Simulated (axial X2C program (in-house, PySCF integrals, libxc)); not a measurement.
**Relativistic diatomic calculation, with input and output: IMo**

- system: IMo, single determinant with Ω = 7/2 (not the lowest found).
- method: PBE0, two-component X2C with atomic mean-field Coulomb and Gaunt terms, I dyall-cv3z, Mo dyall-cv3z (cores contracted) (axial X2C program (in-house, PySCF integrals, libxc))

**Input**
```
{"zs": [53, 42], "q": 0, "bas": ["dyall-cv3z", "dyall-cv3z"], "levels": ["PBE0", "HF", "B3LYP", "r2SCAN0", "BP86"], "cc": true, "r0": 2.71, "thr": -2.0, "nmax": 140}
```

The line is the task of a batch: nuclear charges, charge, bases, the levels to run, a first guess of the distance and further settings. This report covers PBE0 with spin-orbit coupling. The log is that of the reference distance 2.646 Å.

The run was one of a batch that the task file lists, launched with:
```bash
python <driver script> task.json out
```

**The program's output**
```
two-component X2C + atomic mean field  PBE0
basis functions 278  fitting functions 1311  grid points 5803
iter        total energy     max residual
   1     -11155.504678698     1.58e+01
   2     -11157.094825987     1.16e+01
   3     -11158.318591277     6.80e-01
   4     -11158.795794463     1.90e+00
   5     -11158.855173001     5.53e-01
   6     -11158.868482248     3.35e-01
   7     -11158.877666905     2.58e-01
   8     -11158.879715236     1.42e-01
   9     -11158.880553813     4.00e-02
  10     -11158.880819515     4.59e-02
  11     -11158.880907891     2.74e-02
  12     -11158.880943116     1.29e-02
  13     -11158.880955543     6.35e-03
  14     -11158.880959462     5.65e-03
  15     -11158.880960916     2.77e-03
  16     -11158.880961475     1.05e-03
  17     -11158.880961642     4.80e-04
  18     -11158.880961699     3.57e-04
  19     -11158.880961720     1.81e-04
  20     -11158.880961726     1.24e-04
  21     -11158.880961728     7.84e-05
  22     -11158.880961729     5.46e-05
  23     -11158.880961729     3.67e-05
  24     -11158.880961730     4.77e-05
  25     -11158.880961730     4.47e-05
  26     -11158.880961730     2.59e-05
  27     -11158.880961730     1.13e-05
converged
one-electron -16213.10491613  Coulomb 4922.52319806  exact exchange -75.68855655  xc functional -231.56517799  nuclear repulsion 445.18082823  atomic mean-field constant -6.22633735
```

**The points of the curve**

```tsv
R (Å)	E (hartree)	dipole (D; origin at the first atom, positive when the second is positive)	highest filled (eV)	lowest empty (eV)
2.302	−11158.844285	−1.22	−4.24	−4.33
2.408	−11158.864519	−0.64	−4.45	−4.48
2.487	−11158.873509	−0.16	−4.61	−4.58
2.567	−11158.878668	0.31	−4.75	−4.68
2.646	−11158.880962	0.77	−4.89	−4.78
2.739	−11158.881009	1.30	−5.04	−4.90
2.831	−11158.879098	1.78	−5.17	−5.01
2.950	−11158.874874	2.30	−5.31	−5.13
3.096	−11158.868539	2.72	−5.43	−5.23
```

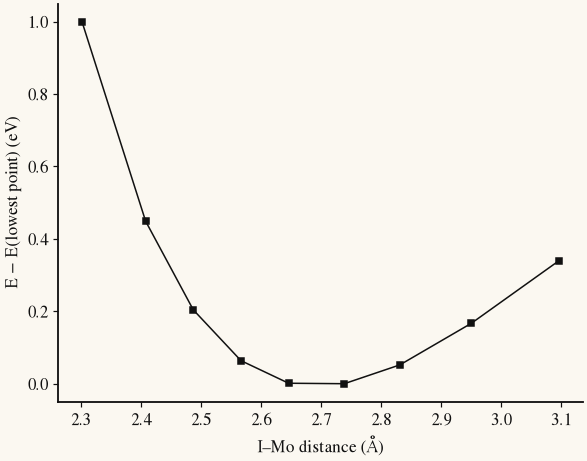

Figure 1. Energy at 9 bond lengths, for one set of occupations held fixed; the line joins the points. A polynomial of degree 6 through 8 points gives rₑ = 2.693 Å, ωₑ = 192.1 cm⁻¹, ωₑxₑ = 0.62 cm⁻¹ and Bₑ = 0.04207 cm⁻¹. The minimum lies 0.97 eV below I + Mo, each computed as one determinant at the same level.

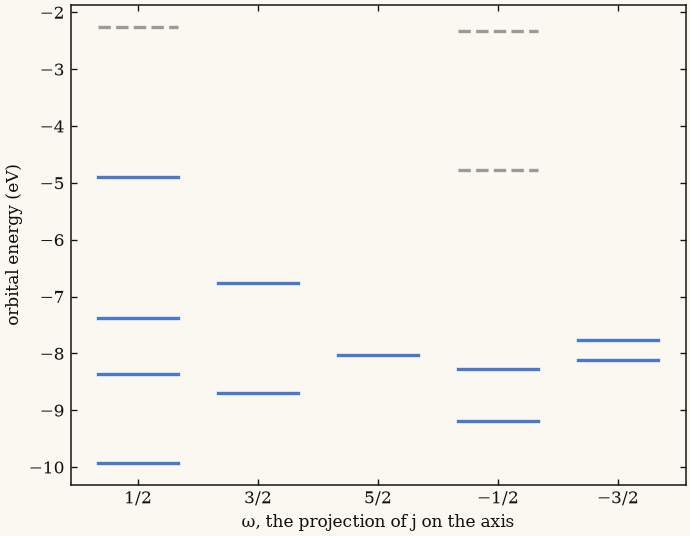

Figure 2. Orbital energies near the frontier at 2.65 Å, filled (solid) and empty (dashed). The highest filled spinor (1/2; 47 % Mo s, 31 % Mo p) lies at −4.89 eV, the lowest empty one (−1/2; 74 % Mo d, 20 % I p) at −4.78 eV.

**Results in brief**

- outcome: converged
- bond length rₑ: 2.693 Å
- ωₑ: 192.1 cm⁻¹
- energy at the minimum: −11158.88128 hartree
- depth below the fragments: 0.97 eV
- hardware: 2 threads of Arm Neoverse V1, 24 GiB of memory available, shared host
- wall time: 33 s (CPU time 65 s)
- peak memory: 3.4 GiB

**Notes**

Caveats: at some distances an empty level lies below a filled one, since the occupations are held fixed.
